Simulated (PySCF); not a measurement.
**C4H10BNO2 (SMILES C=C(C)OCOBN): density, localisation and related maps**

Input

```
{"job": {"kind": "nmr", "xc": "PBE0", "basis": "pcSseg-1"}, "charge": 0, "multiplicity": 1}
C     -1.515724     1.034027    -0.665943
C     -1.265464    -0.029702     0.081826
C     -2.110152    -1.268356     0.098797
O     -0.210309    -0.165558     0.956596
C      0.625525     0.935506     1.172489
O      1.402173     1.308660     0.083857
B      2.204254     0.442032    -0.602735
N      2.304117    -0.916694    -0.310553
H     -0.880818     1.900063    -0.684681
H     -2.374856     1.049247    -1.310316
H     -2.908329    -1.194013    -0.632008
H     -2.539995    -1.411016     1.088925
H     -1.493662    -2.136720    -0.125404
H      1.262486     0.634585     2.018984
H      0.028199     1.816656     1.457930
H      2.822189     0.923965    -1.470998
H      2.890263    -1.552641    -0.819081
H      1.751343    -1.363726     0.401380
```

Launched as:

```sh
OMP_NUM_THREADS=1 python probes_run.py task.json out
```

Geometry: GFN2-xTB.

Level of theory: PySCF 2.14.0, PBE0/pcSseg-1, SCF density, gas phase, non-relativistic.

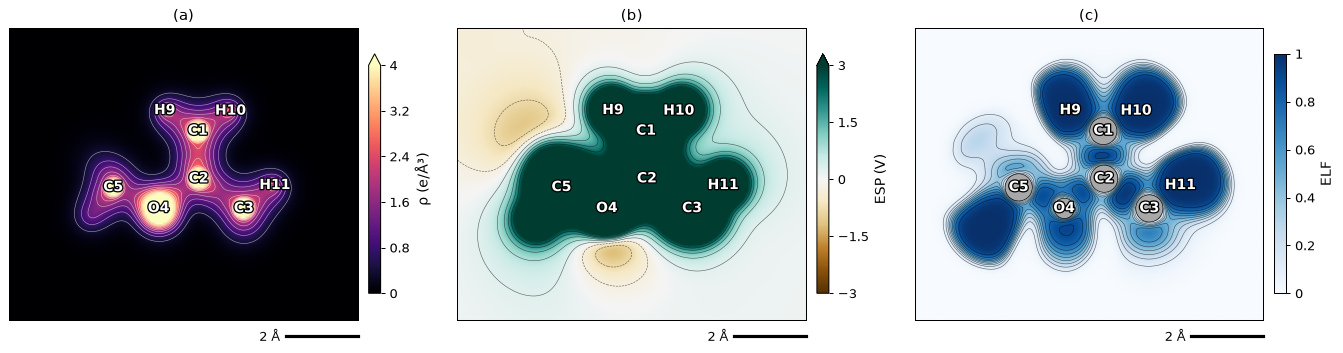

Figure 1. (a) electron density; (b) electrostatic potential; (c) electron localisation function on the plane of atoms C2, C1 and H10. Grey discs cover the atomic cores in the ELF map.

Q: What do the fields say about this system?

A: The plane passes through C, O and H nuclei.
C–C (1.32 Å): ρ at the midpoint is about 2.3 e/Å³; the ELF peaks at about 0.90 between the atoms: a short, multiple covalent bond.
C–O (1.38 Å): ρ is about 2.2 e/Å³ halfway, with its minimum of 1.9 e/Å³ about 0.5 Å from C; the ELF peaks at about 0.90 between the atoms; a polar covalent bond.
C–C (1.50 Å): ρ at the midpoint is about 1.7 e/Å³; the ELF peaks at about 0.95 between the atoms, as expected for a covalent bond.
C–H (1.07 Å): the density is about 2 e/Å³ at the midpoint; the ELF climbs to about 1 towards the hydrogen, as it does in any bond to H (a covalent bond by its length).
The ELF also peaks beside O4, away from the bonds: lone-pair regions.
In this plane, outside the dense part of the molecule, the potential is most negative (−1.2 V) near O4.

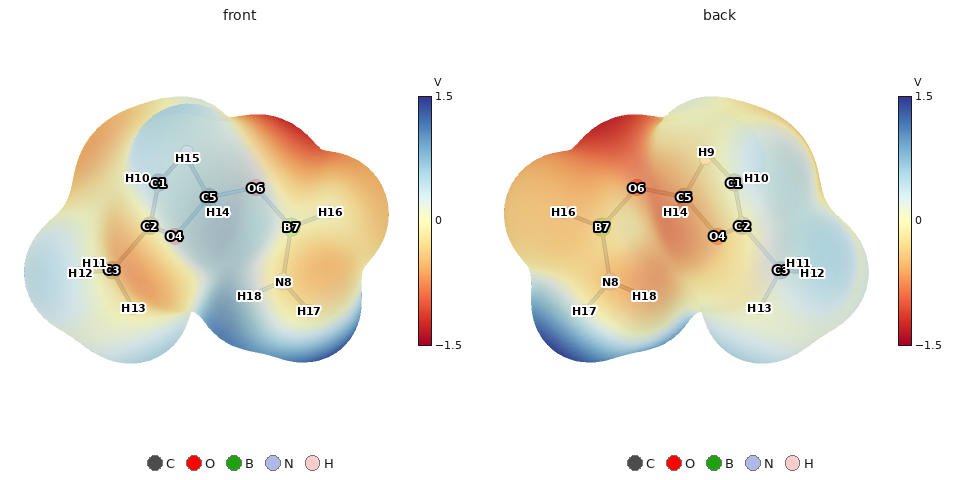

Figure 2. The molecular electrostatic potential painted on the density surface at 0.001 e/bohr³, seen from the front and from behind; red is negative and blue positive.

Q: Which sites attract a positive test charge, and which a negative one?

A: A positive charge is drawn to the negative regions and a negative charge to the positive ones. The most negative region (about −1.2 V) lies over O6, the most positive (about +1.4 V) over H17. O6 is a likely acceptor of a hydrogen bond.

Q: What dipole moment does the calculation give?

A: Its dipole moment is 2.08 D.

Run time: the PBE0/pcSseg-1 NMR shielding run behind this (18 atoms in its input) took 1.7 min (wall time) on one thread of Intel Xeon at 2.5 GHz, with a peak memory of 0.83 GiB. The host was shared with other jobs.
